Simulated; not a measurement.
# Dielectric response of NaF (001) films, part 2 of 4

How well do thin rocksalt NaF (001) films screen a perpendicular field?

Plane-wave DFT, PBEsol, built-in PAW.

So far. Step 2 (Relaxing the film, 6 atoms, units 3): The gap is 5.74 eV, with the valence edge 6.82 eV and the conduction edge 1.08 eV under the upper vacuum level.

### 3. The relaxed film, single point, 6 atoms, units 3

The film was relaxed beforehand; a single point on the relaxed positions gives its levels and potential.

The input, input.yaml:

```yaml
crystal:
  lattice:
    - [3.2739044, 0.0, 0.0]
    - [0.0, 3.2739044, 0.0]
    - [0.0, 0.0, 22.63]
  atoms:
    - { symbol: Na, position: [0.5, 0.5, 0.3984720616] }
    - { symbol: F, position: [0.0, 0.0, 0.3974836799] }
    - { symbol: Na, position: [0.0, 0.0, 0.5000000015] }
    - { symbol: F, position: [0.5, 0.5, 0.4999999987] }
    - { symbol: Na, position: [0.5, 0.5, 0.6015279374] }
    - { symbol: F, position: [0.0, 0.0, 0.6025163209] }
kpoints:
  mp_grid: { grid: [8, 8, 1] }
hamiltonian:
  xc: pbesol
scf:
  occupations: { method: fixed }
  convergence: { dr2_threshold: 1.0e-09 }
efield:
  axis: 3
  dipole_correction: true
  ramp_position: 0.97
  ramp_width: 0.06
output:
  eigenvalues: true
  write_potential: true
  write_density: true
  volumetric_format: npy
```

Run with:

```bash
$ dft run input.yaml --threads 4 --pin off --max-ram 6144MiB --backend cpu --events-out ev --progress --plain --runs-dir out
```

Numbers of over 12 decimals in the logs are rounded to 6 here.

Log:

```text
[...]
Crystal: 6 atoms, lattice volume = 242.559 Å³
Basis set: ecut = 420 eV, 4779 PW (Γ)
Bands: 30, of which v1, the nominal top of the filled ones, is band 24 counted from 1 (23 counted from 0)
Symmetry: 8 space group operations
k-points: 15 of 64
[...]
SCF iter   1: F=—  HF=-6836.390660 eV  |F-HF|=—  |Δ(HF+E_count)|=         —  Δρ=6.30e-3  dr2=6.06e-2  ethr=1.77e-3  p=0.000 e·Å  D=8.90e-9 V/Å  ΔV_dip=-0.00 eV  dr2_dipole=9.24e-10  V_vac-E_F(+/−)=6.89/6.89 eV  ⟨swp⟩=4.6  Hψ=1666  notcnv=0  defer=54
[...]
SCF iter   9: F=-6836.372462 eV  HF=-6836.372462 eV  |F-HF|=6.00e-11  |Δ(HF+E_count)|=  6.68e-10  Δρ=5.15e-8  dr2=3.77e-12  ethr=1.00e-12  p=0.000 e·Å  D=3.48e-9 V/Å  ΔV_dip=-0.00 eV  dr2_dipole=9.05e-17  V_vac-E_F(+/−)=6.81/6.81 eV  ⟨swp⟩=2.5  Hψ=1592  notcnv=0
SCF 1 converged in 9 iterations: F = -6836.372462 eV  dr2 = 3.77e-12
[...]
SCF converged after 9 iterations
an eigenvalue changed by more than its tolerance at an iteration that met the thresholds in force, so the SCF went on 1 time: the last check found none over its tolerance
Free energy (F): -6836.372462 eV
[...]
Internal energy: -6836.372462 eV  (E = F + TS)
E sigma→0 (E₀):  -6836.372462 eV
Fermi energy:    -4.405794 eV
Dipole field:    D = 0.000000 V/Å  (p = 0.000000 e·Å, saw-weighted, corrected)
Work function:   Φ+ = 6.8150 eV   Φ− = 6.8150 eV
[...]
--- Band table (eV; the first three rows and the last of 15) ---
  k-point 0: bands = [... 20 lower, -4.4798, -4.4798, -4.4058, -4.4058, 1.3305, 1.6347, 2.4475, 3.1281, ... 2 higher]
  k-point 1: bands = [... 20 lower, -4.5718, -4.4859, -4.4852, -4.4205, 1.6199, 1.8658, 2.6850, 3.3682, ... 2 higher]
  k-point 2: bands = [... 20 lower, -4.6735, -4.5295, -4.4998, -4.4579, 2.3912, 2.5320, 3.3812, 4.0589, ... 2 higher]
  k-point 14: bands = [... 20 lower, -4.9222, -4.9222, -4.6393, -4.5527, 7.6759, 7.7952, 8.2424, 8.2424, ... 2 higher]
```

Run time: 2.5 s. Hardware: 4 threads of Arm Neoverse V2, shared host; peak memory 0.52 GiB; 9.4 s of CPU time.

Reading the cycles: dr2 is the Hartree energy of the density residual (eV), the measure of convergence; HF is the Harris–Foulkes estimate of the energy, which meets the free energy F at convergence.

This step gave:

```
gap on the k-mesh             : 5.736 eV
dipole along the normal       : 2.02e-8 e·Å
electron affinity, upper face : 1.079 eV
```

Running mean over 2.315 Å of the planar mean; the ramp of the sawtooth is left out. Electron's electrostatic potential energy less the highest filled level against z:

```csv
z (Å),electron's electrostatic potential energy less the highest filled level (eV)
3,6.81
4,6.81
5,6.81
6,6.81
7,6.65
8,3.06
9,1.10
10,1.02
11,1.05
12,1.04
13,1.05
14,1.23
15,5.16
16,6.77
17,6.81
18,6.81
19,6.81
```

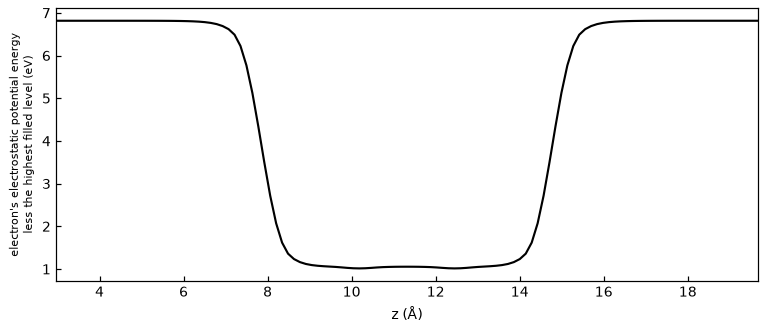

Electron's electrostatic potential energy less the highest filled level, plotted against z.

The gap is 5.74 eV, with the valence edge 6.81 eV and the conduction edge 1.08 eV under the upper vacuum level.

### 4. Atoms held, 6 atoms, units 3, field 0.1 V/Å

A sawtooth potential applies the field, turning back in the middle of the vacuum. With the dipole correction the typed value is the field outside the slab. The induced dipole is small, so the SCF threshold is tight.

input.yaml: that of step 3 with these lines changed.

```diff
@@ -18,3 +18,3 @@
   occupations: { method: fixed }
-  convergence: { dr2_threshold: 1.0e-09 }
+  convergence: { dr2_threshold: 1.0e-10 }
 efield:
@@ -24,4 +24,4 @@
   ramp_width: 0.06
+  amplitude: 0.1
 output:
-  eigenvalues: true
   write_potential: true
```

Log:

```text
[...]
Crystal: 6 atoms, lattice volume = 242.559 Å³
Basis set: ecut = 420 eV, 4779 PW (Γ)
Bands: 30, of which v1, the nominal top of the filled ones, is band 24 counted from 1 (23 counted from 0)
Symmetry: 8 space group operations
k-points: 15 of 64
[...]
SCF iter   1: F=—  HF=-6839.535118 eV  |F-HF|=—  |Δ(HF+E_count)|=         —  Δρ=5.80e-2  dr2=9.31e0  ethr=3.10e-3  p=0.046 e·Å  D=3.43e-2 V/Å  ΔV_dip=-0.78 eV  dr2_dipole=7.19e-4  V_vac-E_F(+/−)=14.49/13.21 eV  ⟨swp⟩=5.3  Hψ=1765  notcnv=0  defer=58
[...]
SCF iter  12: F=-6836.373523 eV  HF=-6836.373523 eV  |F-HF|=5.55e-11  |Δ(HF+E_count)|=  1.40e-10  Δρ=6.90e-8  dr2=4.44e-12  ethr=1.00e-12  p=0.021 e·Å  D=1.58e-2 V/Å  ΔV_dip=-0.36 eV  dr2_dipole=1.01e-16  V_vac-E_F(+/−)=7.55/5.85 eV  ⟨swp⟩=13.8  Hψ=1755  notcnv=0
SCF 1 converged in 12 iterations: F = -6836.373523 eV  dr2 = 4.44e-12
[...]
SCF converged after 12 iterations
[...]
Free energy (F): -6836.373523 eV
[...]
Internal energy: -6836.373523 eV  (E = F + TS)
E sigma→0 (E₀):  -6836.373523 eV
Fermi energy:    -4.325458 eV
Dipole field:    D = 0.015836 V/Å  (p = 0.021227 e·Å, saw-weighted, corrected)
Work function:   not extracted (applied field tilts the vacuum); planar V_es + V_field profile in the machine report
[...]
--- Band table (eV; the first three rows and the last of 15) ---
  k-point 0: bands = [... 20 lower, -4.5518, -4.5518, -4.3255, -4.3255, 1.1816, 1.7360, 2.1953, 3.0699, ... 2 higher]
  k-point 1: bands = [... 20 lower, -4.5622, -4.5399, -4.4407, -4.3362, 1.4456, 1.9963, 2.4263, 3.3146, ... 2 higher]
  k-point 2: bands = [... 20 lower, -4.6748, -4.5896, -4.4936, -4.3619, 2.1624, 2.7253, 3.1076, 4.0154, ... 2 higher]
  k-point 14: bands = [... 20 lower, -4.8860, -4.8860, -4.7259, -4.4670, 7.4963, 7.9653, 7.9717, 7.9717, ... 2 higher]
```

The job ended after 2.6 s (4 threads; peak memory 0.5 GiB; 9.8 s of CPU time).

Numbers from this step:

* gap on the k-mesh: 5.507 eV
* dipole along the normal: 0.02123 e·Å

The dipole is 0.0212 e·Å, and the gap on the mesh 5.507 eV.

### 5. Single point, 6 atoms, units 3, field -0.1 V/Å

input.yaml: that of step 4 with these lines changed.

```diff
@@ -24,3 +24,3 @@
   ramp_width: 0.06
-  amplitude: 0.1
+  amplitude: -0.1
 output:
```

Log:

```text
[...]
Crystal: 6 atoms, lattice volume = 242.559 Å³
Basis set: ecut = 420 eV, 4779 PW (Γ)
Bands: 30, of which v1, the nominal top of the filled ones, is band 24 counted from 1 (23 counted from 0)
Symmetry: 8 space group operations
k-points: 15 of 64
[...]
k-point 0: bands = [... 20 lower, -4.5518, -4.5518, -4.3255, -4.3255, 1.1816, 1.7360, 2.1953, 3.0699, ... 2 higher]
  k-point 1: bands = [... 20 lower, -4.5622, -4.5399, -4.4407, -4.3362, 1.4456, 1.9963, 2.4263, 3.3146, ... 2 higher]
  k-point 2: bands = [... 20 lower, -4.6748, -4.5896, -4.4936, -4.3619, 2.1624, 2.7253, 3.1076, 4.0154, ... 2 higher]
  k-point 14: bands = [... 20 lower, -4.8860, -4.8860, -4.7259, -4.4670, 7.4963, 7.9653, 7.9717, 7.9717, ... 2 higher]
[key lines of the parts left out:]
SCF converged after 12 iterations
Free energy (F): -6836.373523 eV
Fermi energy:    -4.325458 eV
Dipole field:    D = -0.015836 V/Å  (p = -0.021227 e·Å, saw-weighted, corrected)
```

Elapsed: 2.6 s, on 4 threads; peak memory 0.49 GiB; 9.9 s of CPU time.

The dipole is -0.0212 e·Å, and the gap on the mesh 5.507 eV.

### 6. Response with the atoms held, 6 atoms, units 3

This step: plane-wave DFT, PBEsol, built-in PAW; response to a field along the normal, atoms held.

The two fields give this film's response with the atoms held: the electronic part.

Numbers from this step:

```
equivalent conductor thickness p/(ε₀AE) : 3.584 Å
distance between the outer atoms        : 4.640 Å
thickness                               : 6.945 Å
```

Local field over the applied field, running mean. From the potentials at -0.1 and 0.1 V/Å; running mean over 2.315 Å, taken twice. Table of local field over applied field by z:

```csv
z (Å),local field over applied field
5,0.997
6,0.975
7,0.873
8,0.691
9,0.549
10,0.515
11,0.521
12,0.519
13,0.517
14,0.588
15,0.761
16,0.924
17,0.988
18,0.999
```

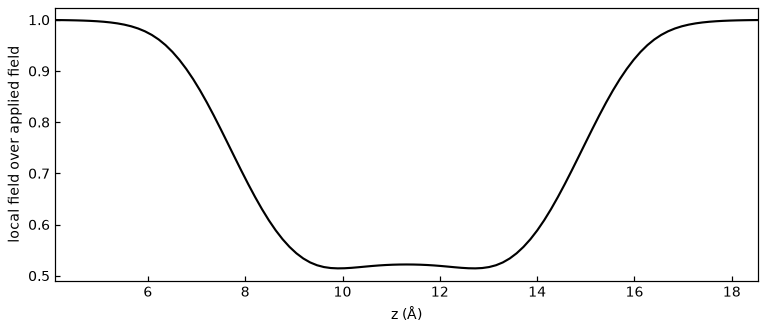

Local field over applied field against z.

The induced electron density oscillates, so the rows of the table below give means over windows of 1 Å about each position, cut where the curve ends. Its maxima inside the range that stand out by 2 % of the span (Å: e/Å³ per V/Å): 8.3: 0.00325, 9.1: 3.4e-4, 10.7: 0.00281, 11.5: 1.4e-4, 13.0: 0.003, 13.7: 1.5e-4. Its minima: 8.9: -1.5e-4, 9.6: -0.003, 11.2: -1.4e-4, 11.9: -0.00281, 13.6: -3.4e-4, 14.3: -0.00325.

Electrons, planar mean, per unit field. Induced electron density against z; means over each step:

```csv
z (Å),induced electron density (e/Å³ per V/Å)
5,6.5e-6
6,6.8e-5
7,5.6e-4
8,0.00246
9,-5.0e-5
10,-9.5e-4
11,0.00123
12,-0.00156
13,0.00175
14,-0.00156
15,-0.00166
16,-2.7e-4
17,-3.0e-5
18,-2.7e-6
```

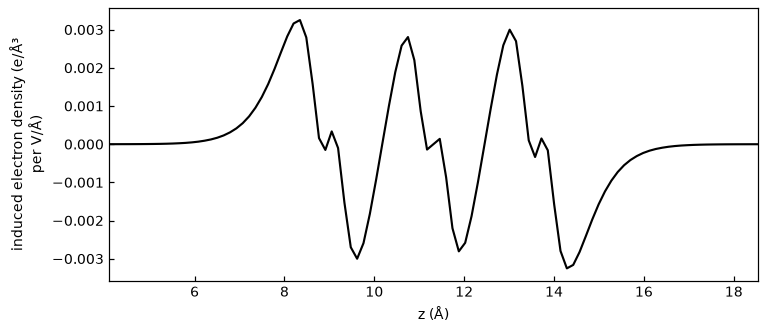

Induced electron density, plotted against z.

By hand: between -0.1 and 0.1 V/Å the dipole changes by 0.04245 e·Å, a slope of 0.2123 e·Å²/V. A perfect conductor of thickness t has p = ε₀AEt, so t = 180.95 × 0.2123 / 10.718 = 3.58 Å (e/ε₀ = 180.95 V·Å, A in Å²).

The induced dipole is that of a conductor 3.58 Å thick.

### 7. Relaxing in the field, 6 atoms, field 0.05 V/Å

This step: plane-wave DFT, PBEsol, built-in PAW.

Now the atoms may follow the field. A weak field makes forces of meV/Å to tens of meV/Å, so the force tolerance is set well below the usual one.

input.yaml: that of step 5 with these lines changed.

```diff
@@ -24,3 +24,6 @@
   ramp_width: 0.06
-  amplitude: -0.1
+  amplitude: 0.05
+relax:
+  f_tol: 0.0006
+  max_steps: 70
 output:
```

Log:

```text
[...]
Crystal: 6 atoms, lattice volume = 242.559 Å³
Basis set: ecut = 420 eV, 4779 PW (Γ), exchange–correlation on 48×48×320 points (8 copies of the dense FFT grid, shifted against one another)
Bands: 30, of which v1, the nominal top of the filled ones, is band 24 counted from 1 (23 counted from 0)
Symmetry: 8 space group operations
k-points: 15 of 64
[...]
SCF iter   1: F=—  HF=-6839.533438 eV  |F-HF|=—  |Δ(HF+E_count)|=         —  Δρ=5.80e-2  dr2=9.31e0  ethr=3.10e-3  p=0.023 e·Å  D=1.72e-2 V/Å  ΔV_dip=-0.39 eV  dr2_dipole=1.80e-4  V_vac-E_F(+/−)=14.19/13.54 eV  ⟨swp⟩=5.3  Hψ=1763  notcnv=0  defer=58
[...]
SCF iter  12: F=-6836.372479 eV  HF=-6836.372479 eV  |F-HF|=7.28e-12  |Δ(HF+E_count)|=  2.62e-10  Δρ=6.58e-8  dr2=3.86e-12  ethr=1.00e-12  p=0.011 e·Å  D=7.92e-3 V/Å  ΔV_dip=-0.18 eV  dr2_dipole=1.06e-17  V_vac-E_F(+/−)=7.19/6.34 eV  ⟨swp⟩=6.1  Hψ=2069  notcnv=0
SCF 1 converged in 12 iterations: F = -6836.372479 eV  dr2 = 3.86e-12
[...]
relax step   1: F+E_penalty+E_count = -6836.37247907 eV  Δ(F+E_penalty+E_count) = +0.000e0 eV  max|allowed force component| = 2.834e-2 eV/Å  Δτ_max = 0.0000 Å  (12 SCF iters, accepted)
[...]
SCF iter   6: F=-6836.372659 eV  HF=-6836.372659 eV  |F-HF|=1.45e-10  |Δ(HF+E_count)|=  8.02e-10  Δρ=2.25e-7  dr2=5.41e-11  ethr=1.00e-12  p=0.017 e·Å  D=1.23e-2 V/Å  ΔV_dip=-0.28 eV  dr2_dipole=9.46e-13  V_vac-E_F(+/−)=7.16/6.41 eV  ⟨swp⟩=5.0  Hψ=2294  notcnv=0
SCF 2 converged in 6 iterations: F = -6836.372659 eV  dr2 = 5.41e-11
relax step   2: F+E_penalty+E_count = -6836.37265925 eV  Δ(F+E_penalty+E_count) = -1.802e-4 eV  max|allowed force component| = 1.870e-2 eV/Å  Δτ_max = 0.0032 Å  (6 SCF iters, accepted)
SCF iter   1: F=—  HF=-6836.372694 eV  |F-HF|=—  |Δ(HF+E_count)|=         —  Δρ=5.11e-5  dr2=3.57e-5  ethr=4.76e-7  p=0.017 e·Å  D=1.23e-2 V/Å  ΔV_dip=-0.28 eV  dr2_dipole=1.07e-5  V_vac-E_F(+/−)=7.16/6.41 eV  ⟨swp⟩=2.0  Hψ=855  notcnv=0  defer=60
[...]
SCF iter   6: F=-6836.372701 eV  HF=-6836.372701 eV  |F-HF|=1.46e-11  |Δ(HF+E_count)|=  2.75e-10  Δρ=1.59e-7  dr2=2.88e-11  ethr=1.00e-12  p=0.019 e·Å  D=1.44e-2 V/Å  ΔV_dip=-0.33 eV  dr2_dipole=9.40e-15  V_vac-E_F(+/−)=7.15/6.44 eV  ⟨swp⟩=6.0  Hψ=2117  notcnv=0
SCF 3 converged in 6 iterations: F = -6836.372701 eV  dr2 = 2.88e-11
relax step   3: F+E_penalty+E_count = -6836.37270060 eV  Δ(F+E_penalty+E_count) = -4.135e-5 eV  max|allowed force component| = 1.375e-3 eV/Å  Δτ_max = 0.0018 Å  (6 SCF iters, accepted)
SCF iter   1: F=—  HF=-6836.372701 eV  |F-HF|=—  |Δ(HF+E_count)|=         —  Δρ=3.76e-6  dr2=1.31e-7  ethr=6.93e-9  p=0.019 e·Å  D=1.44e-2 V/Å  ΔV_dip=-0.33 eV  dr2_dipole=1.49e-8  V_vac-E_F(+/−)=7.15/6.44 eV  ⟨swp⟩=2.0  Hψ=812  notcnv=0  defer=25
[...]
SCF iter   5: F=-6836.372701 eV  HF=-6836.372701 eV  |F-HF|=3.00e-11  |Δ(HF+E_count)|=  1.91e-10  Δρ=5.11e-8  dr2=2.14e-12  ethr=1.00e-12  p=0.019 e·Å  D=1.45e-2 V/Å  ΔV_dip=-0.33 eV  dr2_dipole=1.06e-15  V_vac-E_F(+/−)=7.15/6.44 eV  ⟨swp⟩=6.0  Hψ=2010  notcnv=0
SCF 4 converged in 5 iterations: F = -6836.372701 eV  dr2 = 2.14e-12
relax step   4: F+E_penalty+E_count = -6836.37270081 eV  Δ(F+E_penalty+E_count) = -2.097e-7 eV  max|allowed force component| = 8.481e-5 eV/Å  Δτ_max = 0.0002 Å  (5 SCF iters, accepted)
NSCF: frozen V_eff on 15 k-points
[...]
SCF converged after 5 iterations
[...]
Free energy (F): -6836.372701 eV
[...]
Internal energy: -6836.372701 eV  (E = F + TS)
E sigma→0 (E₀):  -6836.372701 eV
Fermi energy:    -4.402726 eV
Dipole field:    D = 0.014505 V/Å  (p = 0.019444 e·Å, saw-weighted, corrected)
Work function:   not extracted (applied field tilts the vacuum); planar V_es + V_field profile in the machine report
[...]
--- Forces (eV/Å), atoms counted from 1 ---
  atom   1  Na     0.00000000     0.00000000    -0.00000191
  atom   2  F     -0.00000000     0.00000000     0.00000848
  atom   3  Na    -0.00000000     0.00000000     0.00005763
  atom   4  F      0.00000000     0.00000000     0.00007109
  atom   5  Na     0.00000000     0.00000000    -0.00008675
  atom   6  F     -0.00000000     0.00000000    -0.00006015
  max |Σ_I F_I| component: 1.16e-5 eV/Å
--- Band table (eV; the first three rows and the last of 15) ---
  k-point 0: bands = [... 20 lower, -4.4819, -4.4819, -4.4027, -4.4027, 1.3194, 1.6433, 2.4182, 3.1143, ... 2 higher]
  k-point 1: bands = [... 20 lower, -4.5707, -4.4883, -4.4836, -4.4171, 1.6047, 1.8788, 2.6550, 3.3556, ... 2 higher]
  k-point 2: bands = [... 20 lower, -4.6729, -4.5280, -4.5038, -4.4530, 2.3621, 2.5594, 3.3493, 4.0491, ... 2 higher]
  k-point 14: bands = [... 20 lower, -4.9209, -4.9209, -4.6414, -4.5494, 7.6597, 7.8162, 8.1832, 8.1832, ... 2 higher]
--- Relaxed structure (4 steps of the walk, 4 accepted, 0 SCFs on fresh bases) ---
  F+E_penalty+E_count = -6836.37270081 eV   max|allowed force component| = 8.481e-5 eV/Å
  atoms:
    - { symbol: Na, position: [0.5, 0.5, 0.398629] }
    - { symbol: F, position: [0, 0.0, 0.397358] }
    - { symbol: Na, position: [0, 0.0, 0.500081] }
    - { symbol: F, position: [0.5, 0.5, 0.499935] }
    - { symbol: Na, position: [0.5, 0.5, 0.601655] }
    - { symbol: F, position: [0, 0.0, 0.602342] }
```

Run time: 5.9 s. Hardware: 4 threads; peak memory 0.48 GiB.

No atom moved by 0.005 Å in the relaxation.

Numbers from this step:

```
gap on the k-mesh       : 5.722 eV
dipole along the normal : 0.01944 e·Å
```

The relaxation took 4 steps and lowered the energy by 2.2e-4 eV; the largest force on the free atoms ends at 8.5e-5 eV/Å.

The dipole is 0.0194 e·Å, and the gap on the mesh 5.722 eV.

### 8. Field on, atoms free, 6 atoms, field -0.05 V/Å

The opposite sign, again from the field-free geometry; the difference of the two cancels what relaxes without a field.

input.yaml: that of step 7 with these lines changed.

```diff
@@ -24,3 +24,3 @@
   ramp_width: 0.06
-  amplitude: 0.05
+  amplitude: -0.05
 relax:
```

Log:

```text
[...]
Crystal: 6 atoms, lattice volume = 242.559 Å³
Basis set: ecut = 420 eV, 4779 PW (Γ), exchange–correlation on 48×48×320 points (8 copies of the dense FFT grid, shifted against one another)
Bands: 30, of which v1, the nominal top of the filled ones, is band 24 counted from 1 (23 counted from 0)
Symmetry: 8 space group operations
k-points: 15 of 64
[...]
--- Relaxed structure (4 steps of the walk, 4 accepted, 0 SCFs on fresh bases) ---
  F+E_penalty+E_count = -6836.37270081 eV   max|allowed force component| = 8.513e-5 eV/Å
  atoms:
    - { symbol: Na, position: [0.5, 0.5, 0.398345] }
    - { symbol: F, position: [0, 0.0, 0.397658] }
    - { symbol: Na, position: [0, 0.0, 0.499919] }
    - { symbol: F, position: [0.5, 0.5, 0.500065] }
    - { symbol: Na, position: [0.5, 0.5, 0.601371] }
    - { symbol: F, position: [0, 0.0, 0.602642] }
[key lines of the parts left out:]
SCF converged after 5 iterations
Free energy (F): -6836.372701 eV
Fermi energy:    -4.402726 eV
Dipole field:    D = -0.014505 V/Å  (p = -0.019444 e·Å, saw-weighted, corrected)
```

The job ended after 5.9 s (4 threads; peak memory 0.48 GiB; 23 s of CPU time).

No atom moved by 0.005 Å in the relaxation.

The relaxation took 4 steps and lowered the energy by 2.2e-4 eV; the largest force on the free atoms ends at 8.5e-5 eV/Å.

The dipole is -0.0194 e·Å, and the gap on the mesh 5.722 eV.

### 9. Response with the atoms relaxed, 6 atoms, units 3

This step: plane-wave DFT, PBEsol, built-in PAW; response to a field along the normal, atoms relaxed.

The two relaxed runs give the static response.

This step gave:

```
equivalent conductor thickness p/(ε₀AE) : 6.565 Å
distance between the outer atoms        : 4.639 Å
```

Local field over the applied field, running mean. From the potentials at -0.05 and 0.05 V/Å; running mean over 2.315 Å, taken twice. The local field over applied field by z:

```csv
z (Å),local field over applied field
6,0.966
8,0.397
10,0.114
12,0.181
14,0.203
16,0.878
18,0.999
```

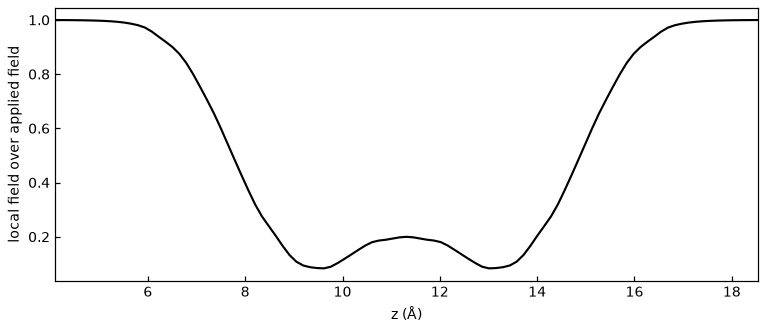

Local field over applied field, plotted against z.

The induced dipole is that of a conductor 6.57 Å thick.

[end of part 2 of 4]

[Logs are printed without paths, hosts, clocks, repeated set-up lines and the standing remarks that a program may print on its own settings, such as how far it seeks lower states.]

[Hosts, paths, dates, database ids (printed as entryN), source tags and the programs' standing remarks are cut or masked in the printed files.]

[Maps of the electrostatic potential energy from the program leave out the sawtooth potential of an applied field or a dipole correction, so their vacuum need not be flat; planar profiles and work functions include it.]
